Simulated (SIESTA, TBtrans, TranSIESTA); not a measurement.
# Transport through 5 layers of Rh in Ni(100), on the host's in-plane sites, part 4 of 4

How much does the conductance of 5 layers of Rh in Ni(100), on the host's in-plane sites change when one lead's moments are turned? The current runs along the third cell vector; the first and last atoms are layers of the leads.

SIESTA 5.4.2, TranSIESTA 5.4.2 and TBtrans 5.4.2; PBE, numerical atomic orbitals (SZP), PseudoDojo norm-conserving files converted to PSML; Green functions with half-infinite leads (the session's first sound run).

So far, conductance (G₀): step 4 (T(E) at 0 V, case parallel) 0.946.

## 6. The junction at zero bias, case antiparallel

This step: PBE, numerical atomic orbitals (SZP), PseudoDojo norm-conserving files converted to PSML; open system by non-equilibrium Green functions (TranSIESTA 5.4.2).

System of this step: 5 layers of Rh in Ni(100), on the host's in-plane sites, antiparallel. The cell holds 18 atoms: 13 Ni and 5 Rh. Cell: a = 2.489 Å, b = 2.489 Å, c = 34.216 Å, α = 90.0°, β = 90.0°, γ = 90.0°. Regions: left electrode layer, 4 atoms (4 Ni); scattering region, 10 atoms (5 Ni and 5 Rh); right electrode layer, 4 atoms (4 Ni). The structure's axis is c.

Changed here: antiparallel.

Contents of DEV.fdf:

```
SystemLabel DEV
NumberOfAtoms 18
NumberOfSpecies 2
%block ChemicalSpeciesLabel
  1 28 Ni
  2 45 Rh
%endblock ChemicalSpeciesLabel
LatticeConstant 1.0 Ang
%block LatticeVectors
  2.489016 0.000000 0.000000
  0.000000 2.489016 0.000000
  0.000000 0.000000 34.215769
%endblock LatticeVectors
AtomicCoordinatesFormat Ang
%block AtomicCoordinatesAndAtomicSpecies
  0.000000 0.000000 0.880000 1
  1.244508 1.244508 2.640000 1
  0.000000 0.000000 4.400000 1
  1.244508 1.244508 6.160000 1
  0.000000 0.000000 7.920000 1
  1.244508 1.244508 9.680000 1
  0.000000 0.000000 11.693577 2
  1.244508 1.244508 13.960731 2
  0.000000 0.000000 16.227885 2
  1.244508 1.244508 18.495039 2
  0.000000 0.000000 20.762192 2
  1.244508 1.244508 22.775769 1
  0.000000 0.000000 24.535769 1
  1.244508 1.244508 26.295769 1
  0.000000 0.000000 28.055769 1
  1.244508 1.244508 29.815769 1
  0.000000 0.000000 31.575769 1
  1.244508 1.244508 33.335769 1
%endblock AtomicCoordinatesAndAtomicSpecies
%block DM.InitSpin
  1 0.70
  2 0.70
  3 0.70
  4 0.70
  5 0.70
  6 0.70
  12 -0.70
  13 -0.70
  14 -0.70
  15 -0.70
  16 -0.70
  17 -0.70
  18 -0.70
%endblock DM.InitSpin
XC.Functional GGA
XC.Authors PBE
PAO.BasisSize SZP
PAO.EnergyShift 0.01 Ry
PAO.SplitNorm 0.15
Mesh.Cutoff 300 Ry
ElectronicTemperature 300 K
Spin polarized
MaxSCFIterations 200
SCF.MustConverge true
SCF.DM.Tolerance 0.002
SCF.H.Tolerance 0.03 eV
TS.SCF.DM.Tolerance 0.0001
TS.SCF.H.Tolerance 2.205e-04 Ry
SCF.Mixer.Method Pulay
SCF.Mixer.Weight 0.05
SCF.Mixer.History 10
WriteMullikenPop 1
%block kgrid.MonkhorstPack
  10 0 0 0.0
  0 10 0 0.0
  0 0 2 0.0
%endblock kgrid.MonkhorstPack
%block TS.Elecs
  Left
  Right
%endblock TS.Elecs
%block TS.Elec.Left
  HS ELEC.TSHS
  DM-init bulk
  chemical-potential Left
  semi-inf-direction -A3
  electrode-position 1
  bulk true
  Eta 0.0001 eV
  Out-of-core true
  tbt.Out-of-core false
%endblock TS.Elec.Left
%block TS.Elec.Right
  HS ELECR.TSHS
  DM-init bulk
  chemical-potential Right
  semi-inf-direction +A3
  electrode-position end -1
  bulk true
  Eta 0.0001 eV
  Out-of-core true
  tbt.Out-of-core false
%endblock TS.Elec.Right
%block TS.ChemPots
  Left
  Right
%endblock TS.ChemPots
%block TS.ChemPot.Left
  mu V/2
  contour.eq
    begin
      C-Left
      T-Left
    end
%endblock TS.ChemPot.Left
%block TS.Contour.C-Left
  part circle
  from -130.0 eV + V/2 to -10 kT + V/2
  points 40
  method g-legendre
%endblock TS.Contour.C-Left
%block TS.Contour.T-Left
  part tail
  from prev to inf
  points 10
  method g-fermi
%endblock TS.Contour.T-Left
%block TS.ChemPot.Right
  mu -V/2
  contour.eq
    begin
      C-Right
      T-Right
    end
%endblock TS.ChemPot.Right
%block TS.Contour.C-Right
  part circle
  from -130.0 eV - V/2 to -10 kT - V/2
  points 40
  method g-legendre
%endblock TS.Contour.C-Right
%block TS.Contour.T-Right
  part tail
  from prev to inf
  points 10
  method g-fermi
%endblock TS.Contour.T-Right
TS.Elecs.Neglect.Principal true
TS.Contours.Eq.Pole 2.5 eV
%block TS.Contours.nEq
  neq
%endblock TS.Contours.nEq
%block TS.Contour.nEq.neq
  part line
  from -|V|/2 - 5 kT to |V|/2 + 5 kT
  delta 0.02 eV
  method mid-rule
%endblock TS.Contour.nEq.neq
Diag.ParallelOverK true
SaveElectrostaticPotential true
DM.UseSaveDM true
SolutionMethod transiesta
TS.Voltage 0 eV
TS.SCF.dQ.Converge false
TS.Contours.nEq.Eta 0.005 eV
```

Run with:

```bash
> OMP_NUM_THREADS=1 mpirun -n 4 siesta DEV.fdf > antiparallel.scf0.out
```

Log:

```text
[...]
initatomlists: Number of atoms, orbitals, and projectors:     18   234   324
siesta: k-grid: Number of k-points = 116
ts: Voltage                                         =    0.0000 Volts
Attempting to read DM, EDM from TSDE file... Failed...
Attempting to read DM from file... Failed...
InitMesh: MESH = 30 x 30 x 360 = 324000
[...]
iscf     Eharris(eV)        E_KS(eV)     FreeEng(eV)     dDmax    Ef(eV) dHmax(eV)
[...]
ts-scf:   21   -86796.256123   -86796.258716   -86796.258716  0.000266 -3.363688  0.006348
[...]
ts-scf:   23   -86796.257090   -86796.257751   -86796.257751  0.000384 -3.363688  0.004059
ts-q:   174.752    71.762     0.243    71.762     0.235 -0.805E-02 -0.707E+00
ts-scf:   24   -86796.259009   -86796.258385   -86796.258385  0.000058 -3.363688  0.002594
[...]
SCF Convergence by DM+H criterion
max |DM_out - DM_in|         :     0.0000583606
max |H_out - H_in|      (eV) :     0.0025937744
     Q(TS) - Q(dev)          :    -0.0080548406
SCF cycle converged after 24 iterations
Total charge                  [Q]  :    159.14230    159.84965    318.99195
Excess charge                [dQ]  : -8.05484E-03
siesta:         Total =  -75281.526148
siesta:         Fermi =      -3.363688
Job completed
```

The job ended after 4.6 min (4 MPI ranks of Arm Neoverse V2, shared host; peak memory 0.93 GiB).

This step gave:

| Quantity | Value |
| --- | --- |
| orbitals | 234 |
| excess charge of the open region | -0.00805 e |

The open region is not held to a fixed charge; it ends 0.0080 electron under neutrality, which is small.

## 7. T(E) at 0 V, case antiparallel

This step: PBE, numerical atomic orbitals (SZP), PseudoDojo norm-conserving files converted to PSML; open system by non-equilibrium Green functions (TBtrans 5.4.2).

Contents of TBT.fdf:

```
TS.Voltage 0 eV
%block TBT.k
  20 0 0 0.0
  0 20 0 0.0
  0 0 1 0.0
%endblock TBT.k
%block TBT.Contour.line
  from -1.02 eV to 1.02 eV
  delta 0.04 eV
  method mid-rule
%endblock TBT.Contour.line
TBT.T.Bulk true
TBT.DOS.Gf true
TBT.T.Eig 0
TBT.Elecs.Eta 0.0001 eV
%include DEV.fdf
```

Run with:

```bash
> OMP_NUM_THREADS=1 mpirun -n 4 tbtrans TBT.fdf > antiparallel.tbt0.out
```

Log:

```text
[set-up: chosen lines alone; mixer, timer, moment and ruler lines and repeats of a warning are left out throughout]
                           *  WELCOME TO TBtrans  *
reinit: Reading from file TBT.fdf
reinit: System Label: DEV
tbt: Number of transport k-points = 202
tbt: Electronic temperature (reference)             =  300.0000 K
tbt: No applied bias
tbt:           >> Electrodes <<
tbt: >> Left
tbt:   Chemical shift                               =    0.000000 eV
tbt:   Electronic temperature                       =  300.000000 K
[...]
Left principal cell is perfect!
 Right principal cell is perfect!
Region (10): [A]-device
  [ 5 -- 14 ]
  [ 1 -- 4 ]
  [ 5 -- 8 ]
  [ 15 -- 18 ]
  [ 11 -- 14 ]
Region (3): [TRI] device region
tbt: [memory] sum of electrode and sparse: 4.286 MB
tbt: Estimated file size of DEV.TBT_UP.nc: 9.325 MB
[...]
Currents (ensure entire Fermi function window):
Left -> Right, V [V] / I [A]:  0.00000     V /  0.00000     A
Left -> Right, V [V] / P [W]:  0.00000     V /  0.00000     W
[...]
tbt: Estimated file size of DEV.TBT_DN.nc: 9.325 MB
[...]
Currents (ensure entire Fermi function window):
Left -> Right, V [V] / I [A]:  0.00000     V /  0.00000     A
Left -> Right, V [V] / P [W]:  0.00000     V /  0.00000     W
```

Run time: 84 s. Hardware: 4 MPI ranks; peak memory 0.26 GiB.

This step gave:

| Quantity | Value |
| --- | --- |
| transmission of spin up | 0.6048 |
| transmission of spin down | 0.6051 |
| conductance | 0.5924 G₀ |
| conductance per area | 7.41e14 S/m² |

Each spin. Transmission against energy, zero at the Fermi level:

| energy (eV) | up | down |
| --- | --- | --- |
| -1.000 | 0.603 | 0.604 |
| -0.880 | 0.741 | 0.742 |
| -0.800 | 0.752 | 0.750 |
| -0.720 | 0.884 | 0.883 |
| -0.600 | 0.589 | 0.586 |
| -0.400 | 0.393 | 0.393 |
| -0.200 | 0.551 | 0.550 |
| 0.000 | 0.605 | 0.605 |
| 0.200 | 0.500 | 0.500 |
| 0.400 | 0.486 | 0.486 |
| 0.600 | 0.527 | 0.528 |
| 0.800 | 0.555 | 0.555 |
| 1.000 | 0.577 | 0.577 |

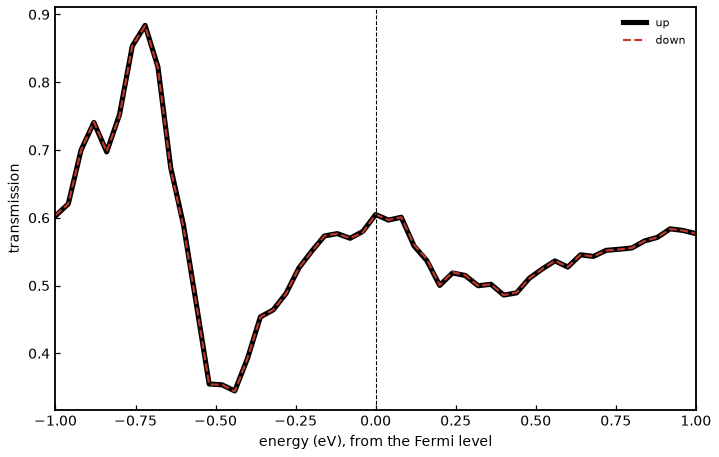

Transmission, plotted against energy.

The conductance is 0.592 G0, 0.63 times that of the case parallel. Per area that is a resistance of 0.00135 Ω µm².

## 8. Magnetoresistance

This step: magnetoresistance from the two alignments (SIESTA post-processed).

The two alignments give the magnetoresistance, (G parallel − G antiparallel) / G antiparallel.

Numbers from this step:

- conductance, parallel: 0.9455 G₀
- conductance, antiparallel: 0.5924 G₀
- magnetoresistance: 59.60 %

## 9. Outcome

- conductance, parallel: 0.946 G₀
- conductance, antiparallel: 0.592 G₀
- magnetoresistance: 59.6 %

Turning one lead's moments takes the conductance from 0.946 to 0.592 G0, a magnetoresistance of (0.9455 − 0.5924) / 0.5924 = 59.6 %. In the case parallel the junction passes 63 % of what the lead's channels allow. Its spin polarisation (up − down)/(up + down) at the Fermi level is -44 %, and it runs from -45 to -39 % within 0.08 eV. The geometry stands as built, unrelaxed. The transverse mesh and the energy step were not refined, so the conductance is not shown to be converged. TranSIESTA warns that the electrodes have fewer than the 20 k-points along the current that it recommends. The film keeps the host's in-plane lattice and layer stacking, a strained phase that need not be stable. Moments are collinear throughout. Of the session's 8 records, 1 is not shown: repeated electrode runs and relaxations, cycles of the same form as earlier ones, some side tests of settings, or summaries that rest on unsound runs.

[Logs are printed without paths, hosts, clocks, repeated set-up lines and the standing remarks that a program may print on its own settings, such as how far it seeks lower states.]

[Hosts, paths, dates, database ids (printed as entryN), source tags and the programs' standing remarks are cut or masked in the printed files.]

[The hand estimate by Mott's formula is printed only where it lies within 25 % of the full integral.]
